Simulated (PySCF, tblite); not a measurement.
# C₆H₁₂B₂N₂: geometry, infrared bands and NMR shifts

Wanted: the infrared bands and NMR shifts of C₆H₁₂B₂N₂ (`C#C[C@H]1BNCCB1NC`), by calculation.

Programs: tblite 0.8.0 and PySCF 2.14.0, with density-fitted response routines of our own. Each step states its level of theory. These are calculated values for one molecule in the gas phase, unless marked as measured. Atoms are numbered from 0 throughout.

## Step 1: The molecule as given

22 atoms, charge 0, multiplicity 1; geometry from: force field or distance geometry start.

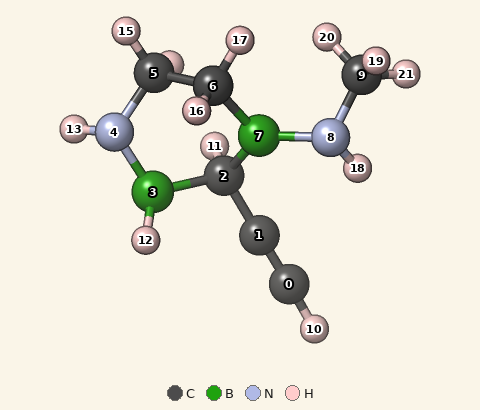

As it starts; carbon dark grey, boron green, nitrogen light blue, hydrogen pink, atoms numbered.

## Step 2: Relaxing the molecule with GFN2-xTB

The job: settings as JSON, then the geometry in Å.

```
{"job": {"kind": "relax", "xc": "GFN2-xTB", "basis": "xTB"}, "charge": 0, "multiplicity": 1}
C     -1.801300     3.005600     0.496700
C     -1.452400     1.853900     0.523800
C     -1.018900     0.465100     0.588500
B     -2.122000    -0.510000    -0.065100
N     -1.689300    -1.981800    -0.181300
C     -0.286700    -2.167100     0.192900
C      0.529500    -1.277400    -0.730100
B      0.283400     0.238200    -0.261800
N      1.315700     1.278400    -0.587100
C      2.656300     0.914800    -0.224200
H     -2.147600     4.028700     0.452600
H     -0.913600     0.111100     1.630700
H     -2.790000    -0.096700    -0.952900
H     -2.332500    -2.514400     0.412300
H     -0.177100    -1.825900     1.267200
H      0.005600    -3.217300     0.085500
H      0.126500    -1.370600    -1.750600
H      1.608100    -1.517800    -0.676300
H      1.116000     2.219300    -0.169300
H      3.275000     0.737700    -1.151100
H      2.651500    -0.050800     0.306800
H      3.153300     1.696400     0.391200
```

Launch:

```console
$ OMP_NUM_THREADS=1 python probes_run.py task.json out
```

The driver reads the jobs from task.json and runs them one after another.

Log:

```text
step      E/eV     max force
  0    -739.76957    3.154
  1    -740.24209    1.689
  2    -740.49391    2.083
  3    -740.56732    4.705
  4    -740.77194    0.801
  5    -740.86213    1.144
  6    -740.95274    1.501
  7    -741.06770    1.075
  8    -741.18653    0.921
  9    -741.29027    0.708
 10    -741.36916    0.692
 11    -741.43434    0.565
 12    -741.48168    0.508
 13    -741.51399    0.678
 14    -741.53218    0.884
 15    -741.55854    0.380
 16    -741.59662    0.343
 17    -741.62574    0.379
 18    -741.65033    0.251
 19    -741.66447    0.227
 20    -741.67508    0.219
 21    -741.68772    0.266
 22    -741.69891    0.240
 23    -741.70669    0.198
 24    -741.71284    0.181
 25    -741.71890    0.185
 26    -741.72607    0.195
 27    -741.73483    0.220
 28    -741.74395    0.244
 29    -741.75262    0.244
 30    -741.76163    0.231
 31    -741.77158    0.190
 32    -741.78141    0.240
 33    -741.79020    0.247
 34    -741.79726    0.161
 35    -741.80291    0.147
 36    -741.80900    0.213
 37    -741.81593    0.271
 38    -741.82282    0.240
 39    -741.82934    0.182
 40    -741.83535    0.163
 41    -741.84090    0.188
 42    -741.84569    0.204
 43    -741.84968    0.185
 44    -741.85367    0.125
 45    -741.85908    0.165
 46    -741.86234    0.194
 47    -741.86695    0.153
 48    -741.87018    0.127
 49    -741.87281    0.154
 50    -741.87486    0.139
 51    -741.87687    0.117
 52    -741.87849    0.085
 53    -741.87959    0.070
 54    -741.88050    0.090
 55    -741.88158    0.071
 56    -741.88271    0.062
 57    -741.88359    0.064
 58    -741.88428    0.066
 59    -741.88494    0.062
 60    -741.88562    0.047
 61    -741.88623    0.051
 62    -741.88670    0.057
 63    -741.88715    0.060
 64    -741.88781    0.065
 65    -741.88887    0.085
 66    -741.89031    0.108
 67    -741.89180    0.088
 68    -741.89309    0.094
 69    -741.89436    0.097
 70    -741.89586    0.088
 71    -741.89756    0.118
 72    -741.89915    0.107
 73    -741.90069    0.088
 74    -741.90215    0.114
 75    -741.90360    0.087
 76    -741.90444    0.068
 77    -741.90499    0.051
 78    -741.90546    0.058
 79    -741.90611    0.063
 80    -741.90683    0.067
 81    -741.90752    0.066
 82    -741.90808    0.046
 83    -741.90870    0.060
 84    -741.90936    0.060
 85    -741.91009    0.062
 86    -741.91090    0.072
 87    -741.91195    0.079
 88    -741.91321    0.080
 89    -741.91442    0.067
 90    -741.91521    0.058
 91    -741.91574    0.075
 92    -741.91625    0.060
 93    -741.91690    0.054
 94    -741.91761    0.085
 95    -741.91834    0.084
 96    -741.91913    0.062
 97    -741.91970    0.039
 98    -741.92004    0.034
 99    -741.92031    0.042
100    -741.92060    0.043
101    -741.92089    0.043
102    -741.92117    0.036
103    -741.92142    0.037
104    -741.92167    0.036
105    -741.92187    0.031
106    -741.92202    0.026
107    -741.92213    0.064
108    -741.92225    0.029
109    -741.92246    0.032
110    -741.92264    0.045
111    -741.92284    0.043
112    -741.92301    0.031
113    -741.92320    0.033
114    -741.92343    0.062
115    -741.92365    0.062
116    -741.92383    0.035
117    -741.92395    0.028
118    -741.92405    0.033
119    -741.92415    0.040
120    -741.92424    0.032
121    -741.92430    0.020
122    -741.92435    0.017
123    -741.92440    0.023
124    -741.92444    0.017
125    -741.92448    0.014
126    -741.92453    0.017
127    -741.92459    0.026
128    -741.92465    0.028
129    -741.92470    0.016
130    -741.92472    0.013
131    -741.92475    0.014
132    -741.92478    0.021
133    -741.92482    0.022
134    -741.92487    0.016
135    -741.92492    0.021
136    -741.92497    0.021
137    -741.92501    0.017
138    -741.92505    0.013
139    -741.92508    0.012
140    -741.92510    0.016
141    -741.92513    0.022
142    -741.92515    0.019
143    -741.92517    0.009
```

Step by step: (not every step is listed)

| step | energy from step 0 (eV) | largest force (eV/Å) |
| --- | --- | --- |
| 0 | 0.0000 | 3.1543 |
| 1 | -0.4725 | 1.6889 |
| 2 | -0.7243 | 2.0832 |
| 3 | -0.7977 | 4.7050 |
| 4 | -1.0024 | 0.8011 |
| 5 | -1.0926 | 1.1444 |
| 6 | -1.1832 | 1.5011 |
| 7 | -1.2981 | 1.0754 |
| 8 | -1.4170 | 0.9211 |
| 21 | -1.9181 | 0.2662 |
| 34 | -2.0277 | 0.1612 |
| 47 | -2.0974 | 0.1533 |
| 60 | -2.1160 | 0.0471 |
| 73 | -2.1311 | 0.0884 |
| 86 | -2.1413 | 0.0719 |
| 99 | -2.1507 | 0.0421 |
| 112 | -2.1534 | 0.0313 |
| 125 | -2.1549 | 0.0137 |
| 138 | -2.1555 | 0.0127 |
| 139 | -2.1555 | 0.0121 |
| 140 | -2.1555 | 0.0159 |
| 141 | -2.1556 | 0.0221 |
| 142 | -2.1556 | 0.0191 |
| 143 | -2.1556 | 0.0090 |

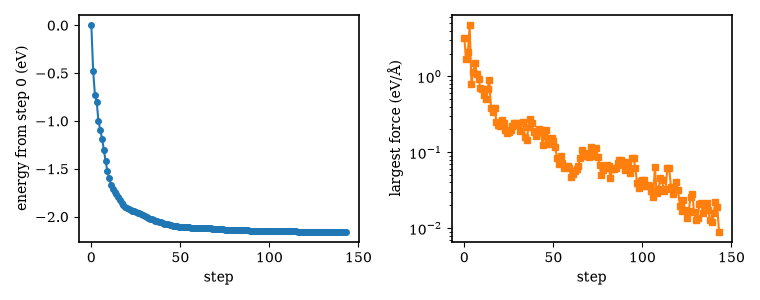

Energy and force, step by step.

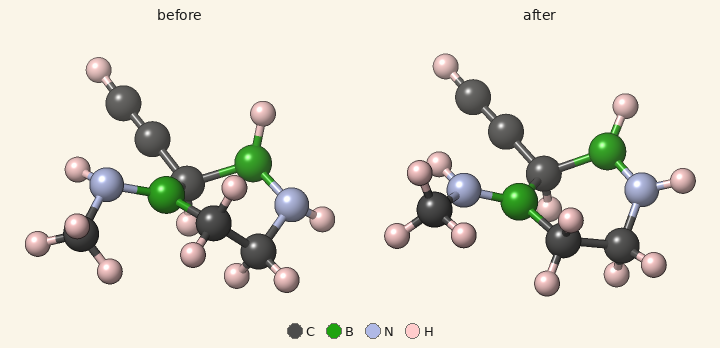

The geometry before (left) and after (right).

Distances of close pairs at the start and the end, largest changes first:

```
  bond  before (Å)  after (Å)  change (Å)
 B3–N4       1.538      1.381      -0.157
 B7–N8       1.501      1.380      -0.121
N8–H18       1.049      1.012      -0.037
C9–H19       1.128      1.094      -0.035
C5–H14       1.132      1.099      -0.034
C0–H10       1.081      1.049      -0.032
 C2–B7       1.572      1.597      +0.025
C9–H21       1.112      1.094      -0.018
```

The end geometry stands in the next job.

## Step 3: Infrared spectrum with GFN2-xTB

The job: settings as JSON, then the geometry in Å.

```
{"job": {"kind": "ir", "xc": "GFN2-xTB", "basis": "xTB"}, "charge": 0, "multiplicity": 1}
C     -1.655183     3.071749     0.498640
C     -1.428653     1.895787     0.554815
C     -1.095508     0.493304     0.598379
B     -2.081083    -0.468720    -0.210913
N     -1.689979    -1.792003    -0.276625
C     -0.451407    -2.283442     0.303305
C      0.730647    -1.386835    -0.094048
B      0.388499     0.158640     0.112514
N      1.282055     1.172449    -0.169303
C      2.639275     1.084380    -0.654967
H     -1.896380     4.091814     0.456536
H     -1.162263     0.170905     1.646713
H     -3.073091    -0.122985    -0.730689
H     -2.236003    -2.496235    -0.746452
H     -0.539360    -2.289774     1.398581
H     -0.279876    -3.314146    -0.021538
H      0.957867    -1.569913    -1.148267
H      1.609410    -1.704249     0.471765
H      0.978241     2.129087    -0.039834
H      2.751447     1.633321    -1.594206
H      2.898648     0.042742    -0.827382
H      3.342284     1.503509     0.071342
```

Log:

```text
mode    cm-1     km/mol
  1      55.7      0.54
  2      99.0      0.99
  3     114.0      0.38
  4     120.4      0.18
  5     172.7      0.27
  6     183.8      0.17
  7     225.1      0.37
  8     290.5      0.27
  9     322.0      0.76
 10     365.3      0.19
 11     379.2      0.64
 12     433.0      3.44
 13     448.6      5.12
 14     499.8     17.23
 15     558.5     13.07
 16     589.1      7.62
 17     626.5     12.87
 18     638.6     27.60
 19     682.3     45.71
 20     703.0     22.90
 21     751.8     79.75
 22     815.9     99.13
 23     899.2     10.15
 24     921.9      9.18
 25     957.2     12.06
 26    1000.9     54.62
 27    1009.9     31.69
 28    1044.3      9.73
 29    1054.7     14.29
 30    1082.9     36.59
 31    1110.5      1.78
 32    1116.2     82.29
 33    1132.8     47.46
 34    1172.5      2.47
 35    1208.2     26.77
 36    1218.4     23.07
 37    1292.2      0.18
 38    1302.4     73.00
 39    1321.5     28.01
 40    1340.2     53.22
 41    1411.3     19.51
 42    1443.5    184.14
 43    1474.0      8.19
 44    1481.0     80.56
 45    1484.7      4.46
 46    1493.9      9.44
 47    1515.2    150.34
 48    2279.8     73.91
 49    2616.4    192.15
 50    2873.9     42.65
 51    2879.0     50.34
 52    2936.5     45.01
 53    2941.1     75.40
 54    2950.9     69.93
 55    2961.0     68.95
 56    2973.2     56.30
 57    3045.1     21.63
 58    3390.4      0.00
 59    3401.1      0.21
 60    3458.5      4.90
```

The strongest bands and the atoms that carry them (share of the mass-weighted mode):

| cm⁻¹ | km/mol | atoms |
| --- | --- | --- |
| 752 | 79.8 | H12 34 %, B3 14 %, H18 12 % |
| 816 | 99.1 | C6 20 %, H17 16 %, B7 13 % |
| 1116 | 82.3 | C5 15 %, H15 13 %, H20 10 % |
| 1444 | 184.1 | N4 41 %, B3 30 % |
| 1481 | 80.6 | H19 26 %, H21 20 %, N8 15 %, B7 14 % |
| 1515 | 150.3 | N8 29 %, B7 21 %, H21 19 %, H19 19 % |
| 2616 | 192.2 | H12 92 % |
| 2941 | 75.4 | H15 86 % |

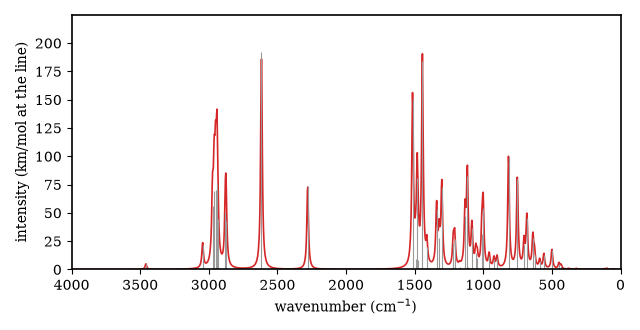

The infrared spectrum from these modes, unscaled. Lines are broadened to a width of 14 cm⁻¹ (Lorentzian).

## Step 4: Shielding tensors: PBE0/pcSseg-1

Settings changed since step 3:

```diff
@@ -1,2 +1,2 @@
-{"job": {"kind": "ir", "xc": "GFN2-xTB", "basis": "xTB"}, "charge": 0, "multiplicity": 1}
+{"job": {"kind": "nmr", "xc": "PBE0", "basis": "pcSseg-1"}, "charge": 0, "multiplicity": 1}
 C     -1.655183     3.071749     0.498640
```

Level: GIAO PBE0/pcSseg-1 NMR shielding, non-relativistic, gas phase.

Log:

```text
coarse grid: 18256 points
cycle   1  E = -394.4353165797  dE =  1.374e+00  |g| = 5.562e-01  |ddm| = 4.326e+00
cycle   2  E = -394.4394544706  dE = -4.138e-03  |g| = 5.613e-01  |ddm| = 1.270e+00
cycle   3  E = -394.5158161577  dE = -7.636e-02  |g| = 9.669e-02  |ddm| = 6.165e-01
cycle   4  E = -394.5173439803  dE = -1.528e-03  |g| = 5.137e-02  |ddm| = 1.025e-01
cycle   5  E = -394.5178951326  dE = -5.512e-04  |g| = 1.903e-02  |ddm| = 4.923e-02
cycle   6  E = -394.5179790399  dE = -8.391e-05  |g| = 5.043e-03  |ddm| = 1.800e-02
cycle   7  E = -394.5179845674  dE = -5.527e-06  |g| = 1.224e-03  |ddm| = 5.064e-03
final grid: 176112 points
cycle   8  E = -394.5707407245  dE = -6.280e-05  |g| = 9.665e-03  |ddm| = 6.103e-02
cycle   9  E = -394.5707322339  dE =  8.491e-06  |g| = 1.141e-02  |ddm| = 2.055e-02
cycle  10  E = -394.5707641312  dE = -3.190e-05  |g| = 1.852e-03  |ddm| = 1.103e-02
cycle  11  E = -394.5707649019  dE = -7.707e-07  |g| = 5.472e-04  |ddm| = 1.636e-03
cycle  12  E = -394.5707649695  dE = -6.755e-08  |g| = 1.804e-04  |ddm| = 5.818e-04
cycle  13  E = -394.5707649770  dE = -7.465e-09  |g| = 4.578e-05  |ddm| = 1.866e-04
cycle  14  E = -394.5707649774  dE = -4.144e-10  |g| = 1.509e-05  |ddm| = 4.768e-05
converged SCF energy = -394.5707649774

GIAO shielding tensors (ppm)
atom      isotropic    diamagn.    paramagn.     s11        s22        s33       span
  0 C      115.616     259.169    -143.553     43.315     48.974    254.560    211.245
  1 C       93.467     255.738    -162.271    -13.022      0.087    293.335    306.357
  2 C      167.638     259.855     -92.218    161.060    165.382    176.472     15.412
  3 B       60.340     194.620    -134.279     25.121     43.558    112.343     87.222
  4 N      128.202     320.607    -192.405     21.194    155.906    207.505    186.311
  5 C      142.875     244.867    -101.991    121.353    141.866    165.407     44.053
  6 C      165.196     255.043     -89.846    148.382    173.145    174.062     25.680
  7 B       59.735     193.140    -133.405     30.787     38.200    110.219     79.432
  8 N      150.570     323.032    -172.461     50.849    184.027    216.835    165.986
  9 C      152.769     243.010     -90.241    130.498    142.978    184.831     54.334
 10 H       30.342      34.848      -4.507     24.623     25.444     40.958     16.335
 11 H       30.209      31.023      -0.814     23.769     31.528     35.331     11.563
 12 H       26.581      29.644      -3.063     24.864     26.629     28.250      3.386
 13 H       26.681      29.666      -2.985     20.712     25.938     33.391     12.679
 14 H       28.471      29.860      -1.388     24.202     27.111     34.101      9.900
 15 H       28.452      28.812      -0.359     23.135     28.082     34.139     11.004
 16 H       30.661      32.898      -2.237     25.381     30.572     36.030     10.649
 17 H       30.696      32.412      -1.716     25.335     30.169     36.585     11.250
 18 H       26.910      34.455      -7.545     18.545     29.299     32.887     14.342
 19 H       28.722      27.610       1.112     23.946     26.573     35.646     11.701
 20 H       28.633      29.558      -0.925     23.651     29.759     32.490      8.839
 21 H       28.680      27.065       1.616     23.900     26.375     35.766     11.866
```

Wall time 54 s (1 thread of Arm Neoverse V1, shared host); peak memory 1.1 GiB.

Shifts follow as δ = σ(reference) − σ, with reference shieldings (ppm) from runs at the same level and on the same kind of geometry: ¹H TMS 31.72, ¹³C TMS 186.9, ¹⁵N NH3 267.7, ¹¹B BF3·OEt2 100.1. The references are single molecules in the gas phase, so shifts against H2O, NH3, PH3, H3PO4 or CFCl3 are not on the usual liquid scales and can be off by tens of ppm. Atoms listed in one row are averaged.

```
        atoms                                                  environment  σ (ppm)  δ (ppm)  δ scaled to CDCl3
           C1                                                alkyne carbon     93.5     93.5               89.3
           C0                                       terminal alkyne carbon    115.6     71.3               67.7
           C5                                          sp3 CH2 bonded to N    142.9     44.0               41.1
           C9                                    methyl carbon bonded to N    152.8     34.2               31.4
           C6                                          sp3 CH2 bonded to B    165.2     21.7               19.3
           C2                             propargylic sp3 CH bonded to 2 B    167.6     19.3               16.9
          H12     hydrogen on a boron bonded to C, N, in a 6-membered ring    26.58     5.14                  –
          H13  hydrogen on a nitrogen bonded to C, B, in a 6-membered ring    26.68     5.04                  –
          H18                        hydrogen on a nitrogen bonded to C, B    26.91     4.81                  –
          H15                           hydrogen on an sp3 CH2 bonded to N    28.45     3.26               3.18
          H14                           hydrogen on an sp3 CH2 bonded to N    28.47     3.25               3.17
H19, H20, H21                      hydrogen on a methyl carbon bonded to N    28.68     3.04               2.97
          H11               hydrogen on a propargylic sp3 CH bonded to 2 B    30.21     1.51               1.53
          H10                         hydrogen on a terminal alkyne carbon    30.34     1.38               1.40
          H16                           hydrogen on an sp3 CH2 bonded to B    30.66     1.06               1.10
          H17                           hydrogen on an sp3 CH2 bonded to B    30.70     1.02               1.07
           B7                 boron bonded to 2 C, N, in a 6-membered ring     59.7     40.3                  –
           B3                boron bonded to C, N, H, in a 6-membered ring     60.3     39.7                  –
           N4             nitrogen bonded to C, B, H, in a 6-membered ring    128.2    139.5                  –
           N8                                   nitrogen bonded to C, B, H    150.6    117.2                  –
```

The scaled column applies a straight-line fit of computed shieldings to shifts measured in CDCl3 (root-mean-square error 0.16 ppm for H, 1.9 ppm for C).

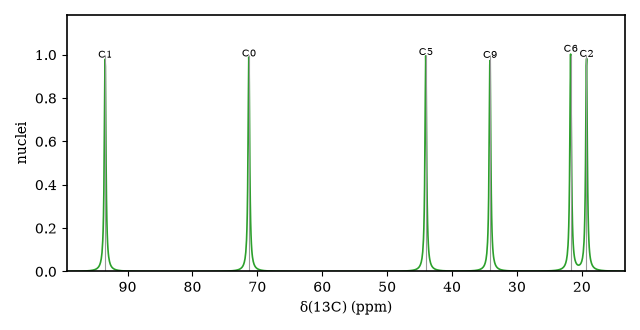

¹³C lines at the computed shifts, without couplings. Lines are broadened to a width of 0.30 ppm (Lorentzian).

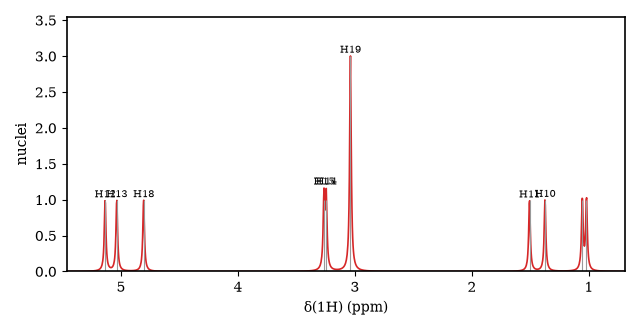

¹H lines at the computed shifts, without couplings. Lines are broadened to a width of 0.02 ppm (Lorentzian).

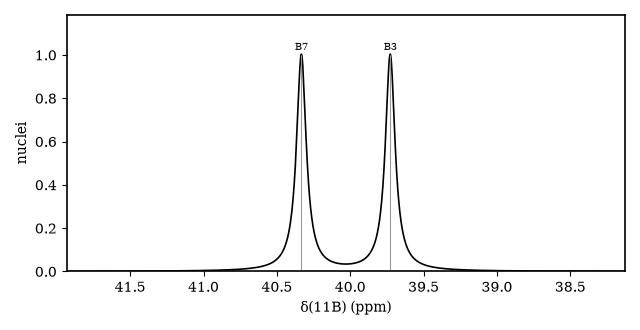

¹¹B lines at the computed shifts, without couplings. Lines are broadened to a width of 0.08 ppm (Lorentzian).

Charges from the same density, by scheme (e):

| atoms | Mulliken | IAO | Hirshfeld | ESP fit |
| --- | --- | --- | --- | --- |
| C0 | -0.47 | -0.31 | -0.15 | -0.39 |
| C1 | 0.27 | 0.00 | -0.04 | -0.24 |
| C2 | -0.63 | -0.41 | -0.15 | 0.14 |
| B3 | 0.39 | 0.12 | 0.13 | 0.26 |
| N4 | -0.50 | -0.37 | -0.16 | -0.60 |
| C5 | 0.00 | -0.14 | -0.01 | 0.03 |
| C6 | -0.51 | -0.41 | -0.15 | -0.25 |
| B7 | 0.62 | 0.26 | 0.16 | 0.21 |
| N8 | -0.51 | -0.36 | -0.17 | -0.45 |
| C9 | -0.10 | -0.30 | -0.06 | -0.05 |

IAO charges:

C0 -0.31; C1 0.00; C2 -0.41; B3 0.12; N4 -0.37; C5 -0.14; C6 -0.41; B7 0.26; N8 -0.36; C9 -0.30; H10 0.19; H11 0.19; H12 0.01; H13 0.27; H14 0.13; H15 0.14; H16 0.15; H17 0.14; H18 0.27; H19 0.14; H20 0.15; H21 0.14

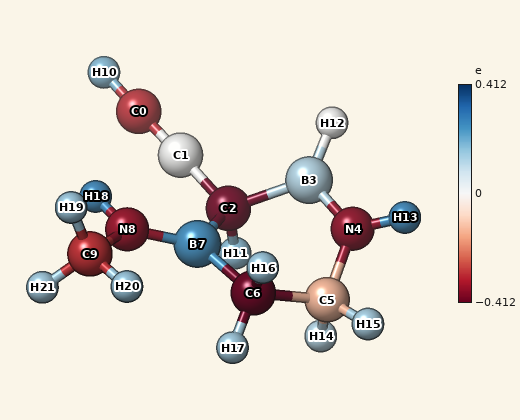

IAO charges, as colours on the atoms.

Mayer bond orders: C0–C1 2.47, C1–C2 1.17, C2–B3 0.89, B3–N4 1.34, N4–C5 0.97, C5–C6 1.07, C6–B7 0.94, B7–N8 1.38, N8–C9 0.98, B7–C2 0.86.

Ring of atoms C2, B3, N4, C5, C6, B7: NICS(0) -1.3, NICS(1) -2.9, NICS(1)zz 0.6 ppm (means of both faces).

## Step 5: What came out

```
                                                              quantity                                                           value
                             strongest single infrared mode (GFN2-xTB)                                           2616 cm⁻¹, 192 km/mol
                                          zero-point energy (GFN2-xTB)                                                  111.9 kcal/mol
                                ¹³C shifts against TMS (PBE0/pcSseg-1)                          93.5, 71.3, 44.0, 34.2, 21.7, 19.3 ppm
¹H shifts against TMS (PBE0/pcSseg-1, means over atoms taken as alike)  5.14, 5.04, 4.81, 3.26, 3.25, 3.04, 1.51, 1.38, 1.06, 1.02 ppm
                           ¹¹B shifts against BF3·OEt2 (PBE0/pcSseg-1)                                                  40.3, 39.7 ppm
                                ¹⁵N shifts against NH3 (PBE0/pcSseg-1)                                                139.5, 117.2 ppm
```

In words: Over 143 steps the energy fell by 2.156 eV; of the close pairs, B3–N4 changed most, 1.538 to 1.381 Å. No mode is imaginary among the 60: a minimum at this level. The strongest single mode, at 2616 cm⁻¹, moves mainly H12. Unscaled tight-binding wavenumbers are off by several per cent, some by more. Its intensities can rank the bands wrongly. At PBE0/pcSseg-1: The largest span, 306 ppm, is at C1, where the paramagnetic term is -162 ppm.
